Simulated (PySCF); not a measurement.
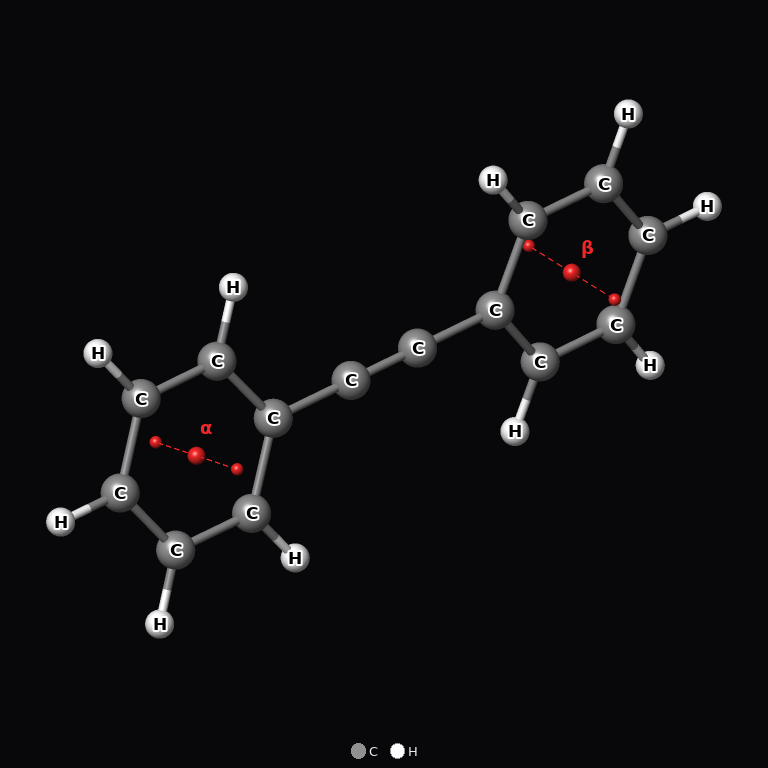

The small points mark where nucleus-independent chemical shifts (NICS) were computed: at the centre of each lettered ring and 1 Å above and below it. The computed structure is the end point of a PBE0-D3(BJ)/def2-SVP optimisation. No frequency run is at hand to confirm it as a minimum. Method: GIAO B3LYP/pcSseg-1 NMR shielding, non-relativistic, gas phase (PySCF 2.14.0).

Give NICS(0), NICS(1) and the out-of-plane component NICS(1)zz for each ring (means of the two sides).

| ring | members | NICS(0) | NICS(1) | NICS(1)zz |
| --- | --- | --- | --- | --- |
| α | C6 | −8.2 | −10.6 | −26.2 |
| β | C6 | −8.2 | −10.6 | −26.2 |

Values in ppm.

What do the values say about the ring currents?

Ring α: diatropic, as in an aromatic ring. Ring β: diatropic, as in an aromatic ring. NICS is one index among several.

The B3LYP/pcSseg-1 NMR shielding run behind this (24 atoms in its input) took 61 s on 2 threads of Intel Xeon Platinum 8259CL, with a peak memory of 2.1 GiB. The host was shared, so the time is rough.
